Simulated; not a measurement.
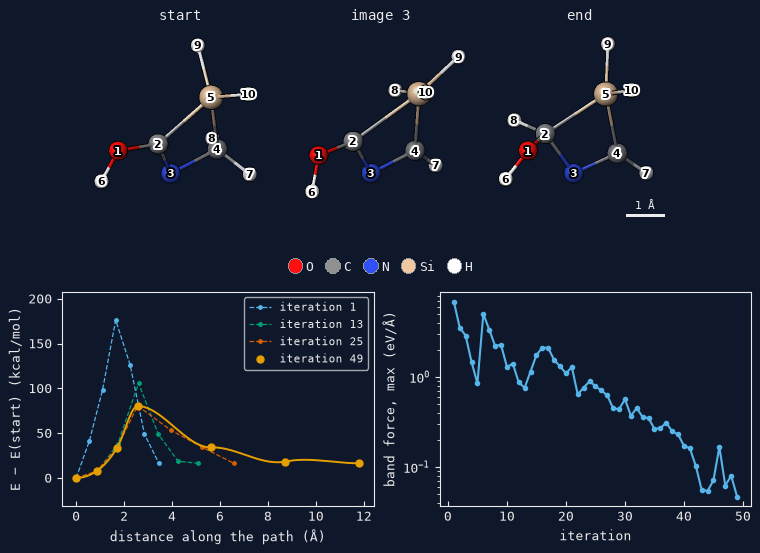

NEB run on C₂H₅NOSi. Images are numbered from 0 (start) to 6 (end). The plot follows the band through its iterations. Style: ball-and-stick. Shown from a free direction.

These are results of RKS B3LYP-D4/6-31G*, not measurements. Settings: 5 movable images; climbing image; force threshold 0.05 eV/Å; iteration limit 60; starting path through a guess of the saddle point.

Q: How did the profile develop, and is the result final?

A: The result is final at these settings. The band converged in 49 iterations. The largest component of the band force went from 6.9 to 0.047 eV/Å. The climbing image converged on the top of the path. Its vibrational analysis gives one imaginary mode (1020i cm⁻¹), as a transition state must have. The first iteration put the highest image at 176.1 kcal/mol. The highest point, image 3, lies 80.3 kcal/mol above the start and 63.9 kcal/mol above the end; the end is at +16.3 kcal/mol relative to the start.

Wall times: B3LYP-D4/6-31G* vibrational analysis, 84 s; B3LYP-D4/6-31G* path search (10 atoms), 7.9 min. They ran on 2 threads of Arm Neoverse V2. Each time covers all that its run computed. The hosts were shared, so the times are rough. The program was a development build.
